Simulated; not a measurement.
# Localised basis functions on (110) antiphase boundary in TiNi (600 atoms), part 2 of 3

Wanted: errors and times of a linear-scaling basis for (110) antiphase boundary in TiNi (600 atoms). A setting counts as converged where the r.m.s. difference of forces stays under 1 % of the r.m.s. force.

Kohn-Sham DFT, PBE, PAW (set soft_2), plane waves.

The cell: 300 Ni and 300 Ti. The host structure and its lattice constant were typed by rule, without a check against the phase diagram. Sampling is at Γ alone, for a cell whose shortest periodic width is 15 Å.

So far. Step 4 (Support functions low): Forces differ from the reference by 0.70 meV/Å r.m.s., 0.31 % of their size, within a tolerance of 1 %; the energy by -1.7 meV/atom. Step 5 (Support functions high): Forces differ from the reference by 0.28 meV/Å r.m.s., 0.13 % of their size, well within a tolerance of 1 %; the energy by -2.1 meV/atom. It took 3.9 min and 39 cycles; the reference's time can't be set against it, since the two runs asked for unlike analyses.

### Step 6. Support functions medium, radius 3.58 Å

The radius confines each support function; a larger one gives more freedom and more work per atom.

This step: Kohn-Sham DFT, PBE, PAW (set soft_2), localised support functions (medium).

The input, input.yaml:

```yaml
crystal:
  lattice:
    - [15.075, 0.0, 0.0]
    - [0.0, 21.31927, 0.0]
    - [0.0, 0.0, 25.58312]
  atoms:
    [... the 600 atom lines of step 2 ...]
magnetization:
  spin_polarized: true
kpoints:
  mp_grid: { grid: [1, 1, 1] }
hamiltonian:
  xc: pbe
scf:
  occupations: { method: fermi_dirac, width: 0.1 }
  eigensolver: { kind: { support_functions: { accuracy: medium, radius: 3.58 } } }
  max_iter: 150
  lower_state_search: "off"
output:
  forces: true
```

Launch:

```bash
$ dft run input.yaml --threads 32 --pin off --max-ram 143360MiB --backend cuda --events-out ev --progress --plain --runs-dir out
```

Numbers of over 12 decimals in the logs are rounded to 6 here.

Log:

```text
[...]
no check for spin states of lower energy is made in this run (scf.lower_state_search: off)
[...]
Crystal: 600 atoms, lattice volume = 8222.108 Å³
Basis set: ecut = 420 eV, 160653 PW (Γ), exchange–correlation on 216×288×360 points (8 copies of the dense FFT grid, shifted against one another)
Bands: 5526, of which v1, the nominal top of the filled ones, is band 4500 counted from 1 (4499 counted from 0)
Symmetry: 1 space group operations
k-points: 1
[...]
Starting moments: Σ|m| = 210 μB on 300 of 600 sites
Other spin states: not tried
[...]
SCF iter   1: F=—  HF=-2502160.112846 eV  |F-HF|=—  |Δ(HF+E_count)|=         —  Δρ=1.28e-1 (↑5.12e-2 ↓1.28e-1)  dr2=2.81e3  dr2_m=1.69e2  M=38.579 μB ∫|m|=47.153 μB  β_m=0.30  ethr=1.00e-1
[...]
SCF iter   3: F=—  HF=-2502128.416921 eV  |F-HF|=—  |Δ(HF+E_count)|=    1.25e1  Δρ=9.70e-2 (↑4.26e-2 ↓9.70e-2)  dr2=1.48e3  dr2_m=6.95e1  M=35.850 μB ∫|m|=42.396 μB  β_m=0.30  ethr=1.18e-2  κ⁻¹=1.0e0(r=1)
[...]
SCF iter   9: F=—  HF=-2502017.131066 eV  |F-HF|=—  |Δ(HF+E_count)|=   4.55e-1  Δρ=8.10e-3 (↑8.10e-3 ↓5.92e-3)  dr2=1.24e0  dr2_m=3.55e0  M=31.455 μB ∫|m|=34.131 μB  β_m=0.78  ethr=1.34e-5
[...]
SCF 1 converged in 41 iterations: F = -2502018.781187 eV  dr2 = 2.30e-7
[...]
SCF converged after 41 iterations
[...]
Free energy (F): -2502018.781187 eV
[...]
Internal energy: -2501991.291252 eV  (E = F + TS)
E sigma→0 (E₀):  -2502005.036219 eV
Entropy (-TS):   -27.489935 eV (-45.817 meV/atom)
Fermi energy:    15.892188 eV
[...]
Σ components = -2502018.781187   (vs F -2502018.781187, Δ=0.00e0)
--- Forces (eV/Å), atoms counted from 1 ---
[... 600 lines of forces left out ...]
  max |Σ_I F_I| component: 4.83e-3 eV/Å
--- Band table (eV) ---
[... left out ...]
[...]
```

The job ended after 2.3 min (1 × NVIDIA GB200 with 32 threads of Arm Neoverse V2, shared host; peak memory 3 GiB).

That memory is the host's.

Keys that differ from the reference: support_functions.accuracy = "medium", support_functions.radius = 3.58 and scf.max_iter = 150.

Forces differ from the reference by 0.76 meV/Å r.m.s., 0.34 % of their size, within a tolerance of 1 %; the energy by -1.7 meV/atom.

### Step 7. Support functions medium, radius 3.88 Å

The radius confines each support function; a larger one gives more freedom and more work per atom.

input.yaml, the sections that differ from step 6:

```yaml
scf:
  occupations: { method: fermi_dirac, width: 0.1 }
  eigensolver: { kind: { support_functions: { accuracy: medium, radius: 3.88 } } }
  max_iter: 150
  lower_state_search: "off"
# crystal, magnetization, kpoints, hamiltonian, output: as in step 6
```

Log:

```text
[...]
no check for spin states of lower energy is made in this run (scf.lower_state_search: off)
[...]
Crystal: 600 atoms, lattice volume = 8222.108 Å³
Basis set: ecut = 420 eV, 160653 PW (Γ), exchange–correlation on 216×288×360 points (8 copies of the dense FFT grid, shifted against one another)
Bands: 5526, of which v1, the nominal top of the filled ones, is band 4500 counted from 1 (4499 counted from 0)
Symmetry: 1 space group operations
k-points: 1
[...]
Starting moments: Σ|m| = 210 μB on 300 of 600 sites
Other spin states: not tried
[...]
SCF iter   1: F=—  HF=-2502170.467415 eV  |F-HF|=—  |Δ(HF+E_count)|=         —  Δρ=1.28e-1 (↑5.15e-2 ↓1.28e-1)  dr2=2.82e3  dr2_m=1.69e2  M=38.474 μB ∫|m|=47.197 μB  β_m=0.30  ethr=1.00e-1
[...]
SCF iter   3: F=—  HF=-2502128.479739 eV  |F-HF|=—  |Δ(HF+E_count)|=    1.63e1  Δρ=9.69e-2 (↑4.22e-2 ↓9.69e-2)  dr2=1.47e3  dr2_m=7.00e1  M=35.952 μB ∫|m|=42.576 μB  β_m=0.30  ethr=1.19e-2  κ⁻¹=1.0e0(r=1)
[...]
SCF iter   9: F=—  HF=-2502017.503367 eV  |F-HF|=—  |Δ(HF+E_count)|=   3.95e-1  Δρ=8.04e-3 (↑8.04e-3 ↓6.07e-3)  dr2=1.00e0  dr2_m=3.62e0  M=31.455 μB ∫|m|=34.140 μB  β_m=0.77  ethr=1.65e-5
[...]
SCF 1 converged in 35 iterations: F = -2502018.786518 eV  dr2 = 5.77e-8
[...]
SCF converged after 35 iterations
[...]
Free energy (F): -2502018.786518 eV
[...]
Internal energy: -2501991.290214 eV  (E = F + TS)
E sigma→0 (E₀):  -2502005.038366 eV
Entropy (-TS):   -27.496304 eV (-45.827 meV/atom)
Fermi energy:    15.892080 eV
[...]
Σ components = -2502018.786518   (vs F -2502018.786518, Δ=0.00e0)
--- Forces (eV/Å), atoms counted from 1 ---
[... 600 lines of forces left out ...]
  max |Σ_I F_I| component: 1.75e-2 eV/Å
--- Band table (eV) ---
[... left out ...]
[...]
```

Wall time 2.4 min (1 × NVIDIA GB200 with 32 threads); peak memory 3.1 GiB; 3.3 min of CPU time.

That memory is the host's.

Keys that differ from the reference: support_functions.accuracy = "medium", support_functions.radius = 3.88 and scf.max_iter = 150.

Forces differ from the reference by 0.56 meV/Å r.m.s., 0.25 % of their size, well within a tolerance of 1 %; the energy by -1.7 meV/atom.

### Step 8. Support functions medium, radius 4.14 Å

The radius confines each support function; a larger one gives more freedom and more work per atom.

input.yaml, the sections that differ from step 7:

```yaml
scf:
  occupations: { method: fermi_dirac, width: 0.1 }
  eigensolver: { kind: { support_functions: { accuracy: medium, radius: 4.14 } } }
  max_iter: 150
  lower_state_search: "off"
# crystal, magnetization, kpoints, hamiltonian, output: as in step 7
```

Log:

```text
[...]
no check for spin states of lower energy is made in this run (scf.lower_state_search: off)
[...]
Crystal: 600 atoms, lattice volume = 8222.108 Å³
Basis set: ecut = 420 eV, 160653 PW (Γ), exchange–correlation on 216×288×360 points (8 copies of the dense FFT grid, shifted against one another)
Bands: 5526, of which v1, the nominal top of the filled ones, is band 4500 counted from 1 (4499 counted from 0)
Symmetry: 1 space group operations
k-points: 1
[...]
Starting moments: Σ|m| = 210 μB on 300 of 600 sites
Other spin states: not tried
[...]
SCF iter   1: F=—  HF=-2502175.148638 eV  |F-HF|=—  |Δ(HF+E_count)|=         —  Δρ=1.28e-1 (↑5.16e-2 ↓1.28e-1)  dr2=2.82e3  dr2_m=1.69e2  M=38.465 μB ∫|m|=47.171 μB  β_m=0.30  ethr=1.00e-1
[...]
SCF iter   3: F=—  HF=-2502128.176001 eV  |F-HF|=—  |Δ(HF+E_count)|=    1.89e1  Δρ=9.58e-2 (↑4.15e-2 ↓9.58e-2)  dr2=1.43e3  dr2_m=6.92e1  M=36.069 μB ∫|m|=42.789 μB  β_m=0.30  ethr=1.19e-2  κ⁻¹=1.0e0(r=1)
[...]
SCF iter   9: F=—  HF=-2502017.707458 eV  |F-HF|=—  |Δ(HF+E_count)|=   3.62e-1  Δρ=8.10e-3 (↑8.10e-3 ↓5.97e-3)  dr2=9.92e-1  dr2_m=3.62e0  M=31.539 μB ∫|m|=34.182 μB  β_m=0.78  ethr=1.67e-5
[...]
SCF 1 converged in 36 iterations: F = -2502018.789036 eV  dr2 = 1.15e-7
[...]
SCF converged after 36 iterations
[...]
Free energy (F): -2502018.789036 eV
[...]
Internal energy: -2501991.288154 eV  (E = F + TS)
E sigma→0 (E₀):  -2502005.038595 eV
Entropy (-TS):   -27.500882 eV (-45.835 meV/atom)
Fermi energy:    15.891973 eV
[...]
Σ components = -2502018.789036   (vs F -2502018.789036, Δ=0.00e0)
--- Forces (eV/Å), atoms counted from 1 ---
[... 600 lines of forces left out ...]
  max |Σ_I F_I| component: 1.01e-2 eV/Å
--- Band table (eV) ---
[... left out ...]
[...]
```

It took 2.9 min on 1 × NVIDIA GB200 with 32 threads; peak memory 3.2 GiB.

That memory is the host's.

Keys that differ from the reference: support_functions.accuracy = "medium", support_functions.radius = 4.14 and scf.max_iter = 150.

Forces differ from the reference by 0.51 meV/Å r.m.s., 0.23 % of their size, well within a tolerance of 1 %; the energy by -1.7 meV/atom.

### Step 9. Support functions medium, radius 4.43 Å

The radius confines each support function; a larger one gives more freedom and more work per atom.

input.yaml, the sections that differ from step 8:

```yaml
scf:
  occupations: { method: fermi_dirac, width: 0.1 }
  eigensolver: { kind: { support_functions: { accuracy: medium, radius: 4.43 } } }
  max_iter: 150
  lower_state_search: "off"
# crystal, magnetization, kpoints, hamiltonian, output: as in step 8
```

Log:

```text
[...]
no check for spin states of lower energy is made in this run (scf.lower_state_search: off)
[...]
Crystal: 600 atoms, lattice volume = 8222.108 Å³
Basis set: ecut = 420 eV, 160653 PW (Γ), exchange–correlation on 216×288×360 points (8 copies of the dense FFT grid, shifted against one another)
Bands: 5526, of which v1, the nominal top of the filled ones, is band 4500 counted from 1 (4499 counted from 0)
Symmetry: 1 space group operations
k-points: 1
[...]
Starting moments: Σ|m| = 210 μB on 300 of 600 sites
Other spin states: not tried
[...]
SCF iter   1: F=—  HF=-2502178.091994 eV  |F-HF|=—  |Δ(HF+E_count)|=         —  Δρ=1.28e-1 (↑5.16e-2 ↓1.28e-1)  dr2=2.82e3  dr2_m=1.69e2  M=38.501 μB ∫|m|=47.139 μB  β_m=0.30  ethr=1.00e-1
[...]
SCF iter   3: F=—  HF=-2502134.109030 eV  |F-HF|=—  |Δ(HF+E_count)|=    1.43e1  Δρ=9.84e-2 (↑4.35e-2 ↓9.84e-2)  dr2=1.52e3  dr2_m=7.03e1  M=35.609 μB ∫|m|=42.089 μB  β_m=0.30  ethr=1.23e-2  κ⁻¹=1.0e0(r=1)
[...]
SCF iter   9: F=—  HF=-2502017.839900 eV  |F-HF|=—  |Δ(HF+E_count)|=   3.46e-1  Δρ=8.11e-3 (↑8.11e-3 ↓5.95e-3)  dr2=1.21e0  dr2_m=3.57e0  M=31.351 μB ∫|m|=33.940 μB  β_m=0.78  ethr=2.05e-5
[...]
SCF 1 converged in 36 iterations: F = -2502018.790947 eV  dr2 = 8.70e-8
[...]
SCF converged after 36 iterations
[...]
Free energy (F): -2502018.790947 eV
[...]
Internal energy: -2501991.287096 eV  (E = F + TS)
E sigma→0 (E₀):  -2502005.039022 eV
Entropy (-TS):   -27.503851 eV (-45.840 meV/atom)
Fermi energy:    15.891912 eV
[...]
Σ components = -2502018.790947   (vs F -2502018.790947, Δ=0.00e0)
--- Forces (eV/Å), atoms counted from 1 ---
[... 600 lines of forces left out ...]
  max |Σ_I F_I| component: 1.65e-2 eV/Å
--- Band table (eV) ---
[... left out ...]
[...]
```

It took 3.6 min on 1 × NVIDIA GB200 with 32 threads; peak memory 3.3 GiB.

That memory is the host's.

Keys that differ from the reference: support_functions.accuracy = "medium", support_functions.radius = 4.43 and scf.max_iter = 150.

Forces differ from the reference by 0.52 meV/Å r.m.s., 0.23 % of their size, well within a tolerance of 1 %; the energy by -1.7 meV/atom.

### Step 10. Support functions medium, radius 4.98 Å

The radius confines each support function; a larger one gives more freedom and more work per atom.

input.yaml, the sections that differ from step 9:

```yaml
scf:
  occupations: { method: fermi_dirac, width: 0.1 }
  eigensolver: { kind: { support_functions: { accuracy: medium, radius: 4.98 } } }
  max_iter: 150
  lower_state_search: "off"
# crystal, magnetization, kpoints, hamiltonian, output: as in step 9
```

Log:

```text
[...]
no check for spin states of lower energy is made in this run (scf.lower_state_search: off)
[...]
Crystal: 600 atoms, lattice volume = 8222.108 Å³
Basis set: ecut = 420 eV, 160653 PW (Γ), exchange–correlation on 216×288×360 points (8 copies of the dense FFT grid, shifted against one another)
Bands: 5526, of which v1, the nominal top of the filled ones, is band 4500 counted from 1 (4499 counted from 0)
Symmetry: 1 space group operations
k-points: 1
[...]
Starting moments: Σ|m| = 210 μB on 300 of 600 sites
Other spin states: not tried
[...]
SCF iter   1: F=—  HF=-2502179.943317 eV  |F-HF|=—  |Δ(HF+E_count)|=         —  Δρ=1.28e-1 (↑5.16e-2 ↓1.28e-1)  dr2=2.82e3  dr2_m=1.69e2  M=38.517 μB ∫|m|=47.111 μB  β_m=0.30  ethr=1.00e-1
[...]
SCF iter   3: F=—  HF=-2502134.767101 eV  |F-HF|=—  |Δ(HF+E_count)|=    1.41e1  Δρ=9.85e-2 (↑4.36e-2 ↓9.85e-2)  dr2=1.53e3  dr2_m=7.03e1  M=35.555 μB ∫|m|=42.081 μB  β_m=0.30  ethr=1.23e-2  κ⁻¹=1.0e0(r=1)
[...]
SCF iter   8: F=—  HF=-2502017.612759 eV  |F-HF|=—  |Δ(HF+E_count)|=   5.02e-1  Δρ=9.94e-3 (↑9.94e-3 ↓6.41e-3)  dr2=2.03e0  dr2_m=4.76e0  M=34.796 μB ∫|m|=37.710 μB  β_m=0.75  ethr=3.32e-5
[...]
SCF 1 converged in 33 iterations: F = -2502018.791982 eV  dr2 = 9.17e-8
[...]
SCF converged after 33 iterations
[...]
Free energy (F): -2502018.791982 eV
[...]
Internal energy: -2501991.286037 eV  (E = F + TS)
E sigma→0 (E₀):  -2502005.039010 eV
Entropy (-TS):   -27.505945 eV (-45.843 meV/atom)
Fermi energy:    15.891864 eV
[...]
Σ components = -2502018.791982   (vs F -2502018.791982, Δ=0.00e0)
--- Forces (eV/Å), atoms counted from 1 ---
[... 600 lines of forces left out ...]
  max |Σ_I F_I| component: 9.94e-3 eV/Å
--- Band table (eV) ---
[... left out ...]
[...]
```

Elapsed: 4 min, on 1 × NVIDIA GB200 with 32 threads; peak memory 3.7 GiB; 4.9 min of CPU time.

That memory is the host's.

Keys that differ from the reference: support_functions.accuracy = "medium", support_functions.radius = 4.98 and scf.max_iter = 150.

Forces differ from the reference by 0.55 meV/Å r.m.s., 0.25 % of their size, well within a tolerance of 1 %; the energy by -1.7 meV/atom. It took 4 min and 33 cycles; the reference's time can't be set against it, since the two runs asked for unlike analyses.

### Step 11. Support functions medium, radius 5.54 Å

The radius confines each support function; a larger one gives more freedom and more work per atom.

input.yaml, the sections that differ from step 10:

```yaml
scf:
  occupations: { method: fermi_dirac, width: 0.1 }
  eigensolver: { kind: { support_functions: { accuracy: medium, radius: 5.54 } } }
  max_iter: 150
  lower_state_search: "off"
# crystal, magnetization, kpoints, hamiltonian, output: as in step 10
```

Log:

```text
[...]
no check for spin states of lower energy is made in this run (scf.lower_state_search: off)
[...]
Crystal: 600 atoms, lattice volume = 8222.108 Å³
Basis set: ecut = 420 eV, 160653 PW (Γ), exchange–correlation on 216×288×360 points (8 copies of the dense FFT grid, shifted against one another)
Bands: 5526, of which v1, the nominal top of the filled ones, is band 4500 counted from 1 (4499 counted from 0)
Symmetry: 1 space group operations
k-points: 1
[...]
Starting moments: Σ|m| = 210 μB on 300 of 600 sites
Other spin states: not tried
[...]
SCF iter   1: F=—  HF=-2502179.061486 eV  |F-HF|=—  |Δ(HF+E_count)|=         —  Δρ=1.28e-1 (↑5.16e-2 ↓1.28e-1)  dr2=2.82e3  dr2_m=1.69e2  M=38.509 μB ∫|m|=47.107 μB  β_m=0.30  ethr=1.00e-1
[...]
SCF iter   3: F=—  HF=-2502134.696868 eV  |F-HF|=—  |Δ(HF+E_count)|=    1.43e1  Δρ=9.84e-2 (↑4.35e-2 ↓9.84e-2)  dr2=1.52e3  dr2_m=7.02e1  M=35.573 μB ∫|m|=42.135 μB  β_m=0.30  ethr=1.23e-2  κ⁻¹=1.0e0(r=1)
[...]
SCF iter   8: F=—  HF=-2502017.631128 eV  |F-HF|=—  |Δ(HF+E_count)|=   5.24e-1  Δρ=9.94e-3 (↑9.94e-3 ↓6.41e-3)  dr2=1.99e0  dr2_m=4.75e0  M=34.715 μB ∫|m|=37.633 μB  β_m=0.75  ethr=3.16e-5
[...]
SCF 1 converged in 34 iterations: F = -2502018.792284 eV  dr2 = 4.28e-8
[...]
SCF converged after 34 iterations
[...]
Free energy (F): -2502018.792284 eV
[...]
Internal energy: -2501991.285544 eV  (E = F + TS)
E sigma→0 (E₀):  -2502005.038914 eV
Entropy (-TS):   -27.506740 eV (-45.845 meV/atom)
Fermi energy:    15.891853 eV
[...]
Σ components = -2502018.792284   (vs F -2502018.792284, Δ=0.00e0)
--- Forces (eV/Å), atoms counted from 1 ---
[... 600 lines of forces left out ...]
  max |Σ_I F_I| component: 5.39e-3 eV/Å
--- Band table (eV) ---
[... left out ...]
[...]
```

Elapsed: 5.7 min, on 1 × NVIDIA GB200 with 32 threads; peak memory 4.2 GiB.

That memory is the host's.

Keys that differ from the reference: support_functions.accuracy = "medium", support_functions.radius = 5.54 and scf.max_iter = 150.

Forces differ from the reference by 0.54 meV/Å r.m.s., 0.24 % of their size, well within a tolerance of 1 %; the energy by -1.7 meV/atom. It took 5.7 min and 34 cycles; the reference's time can't be set against it, since the two runs asked for unlike analyses.

### Step 12. Another try, on a changed input

A doubtful change is made on purpose, to see how the program answers.

This step: Kohn-Sham DFT, PBE, PAW (set soft_2), localised support functions (low).

input.yaml, the sections that differ from step 11:

```yaml
scf:
  occupations: { method: fermi_dirac, width: 0.1 }
  eigensolver: { kind: { support_functions: { accuracy: low, radius: "4 eV" } } }
  max_iter: 75
  lower_state_search: "off"
# crystal, magnetization, kpoints, hamiltonian, output: as in step 11
```

Log:

```text
Error: YAML parse error: error: line 615 column 70: expected [length], got [energy] (`eV`)
   --> <input>:615:66
    |
613 | …
614 | …upations: { method: fermi_dirac, width: 0.1 }
615 | …ensolver: { kind: { support_functions: { accuracy: low, radius: "4 eV" } } }
    |                                                                  ^ expected [length], got [energy] (`eV`)
616 | …_iter: 75
617 | …er_state_search: "off"
    |
```

Elapsed: 0.03 s, on 32 threads; peak memory 0.018 GiB.

The input was rejected at the start.

The program's message: “Error: YAML parse error: error: line 615 column 70: expected [length], got [energy] (`eV`)”

The fault in the input: a radius in the wrong unit (support_functions.accuracy = "low" and support_functions.radius = "4 eV"). The fix is to give the radius as a length.

### Step 13. What each setting buys

Each row is set against the plane-wave reference (Kohn-Sham DFT, PBE, PAW (set soft_2), plane waves; r.m.s. force component 0.223 eV/Å). Energies are set beside the reference only for runs with its functional, potentials and electron count. Times are for 1 × NVIDIA GB200 with 32 threads of Arm Neoverse V2, shared host. The reference's time includes the DOS, ELF, the stress and grids, which some other runs skip.

```tsv
run	Δ force, r.m.s. (meV/Å)	share of r.m.s. force (%)	Δ energy (meV/atom)	cycles	time	host memory (GiB)
reference	-	-	-	49	2.6 min	10
support functions medium	0.669	0.300	-1.69	41	2.6 min	3.0
support functions low	0.701	0.315	-1.69	31	1.8 min	2.9
support functions high	0.285	0.128	-2.07	39	3.9 min	3.5
support functions medium, radius 3.58 Å	0.756	0.339	-1.69	41	2.3 min	3.0
support functions medium, radius 3.88 Å	0.559	0.251	-1.70	35	2.4 min	3.1
support functions medium, radius 4.14 Å	0.509	0.228	-1.70	36	2.9 min	3.2
support functions medium, radius 4.43 Å	0.523	0.235	-1.70	36	3.6 min	3.3
support functions medium, radius 4.98 Å	0.552	0.248	-1.71	33	4 min	3.7
support functions medium, radius 5.54 Å	0.544	0.244	-1.71	34	5.7 min	4.2
```

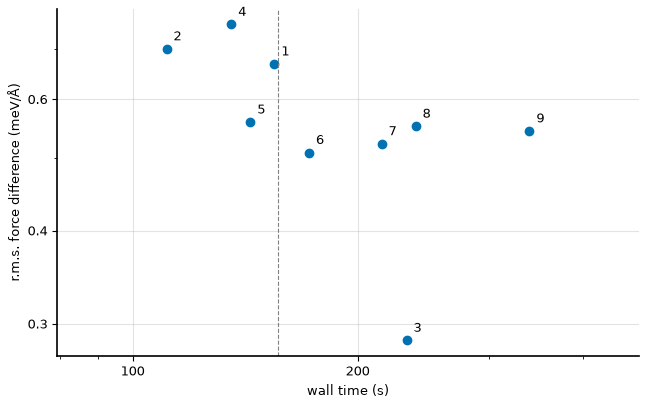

Force difference from the reference against wall time; the dashed line marks the reference's time. Points: 1 support functions medium; 2 support functions low; 3 support functions high; 4 support functions medium, radius 3.58 Å; 5 support functions medium, radius 3.88 Å; 6 support functions medium, radius 4.14 Å; 7 support functions medium, radius 4.43 Å; 8 support functions medium, radius 4.98 Å; 9 support functions medium, radius 5.54 Å.

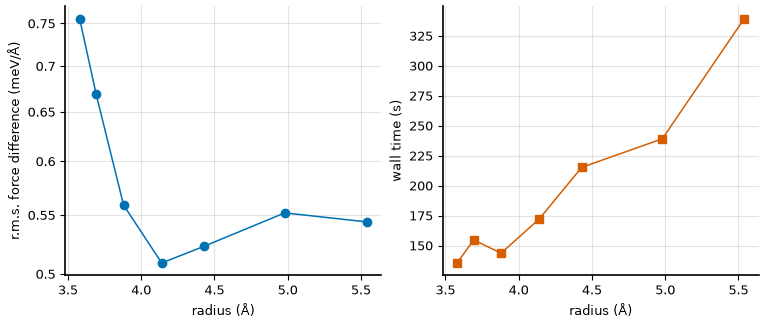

Force difference and time against the radius.

(Continued in part 3 of 3.)

[Logs are printed without paths, hosts, clocks, repeated set-up lines and the standing remarks that a program may print on its own settings, such as how far it seeks lower states.]

[Hosts, paths, dates, database ids (printed as entryN), source tags and the programs' standing remarks are cut or masked in the printed files.]
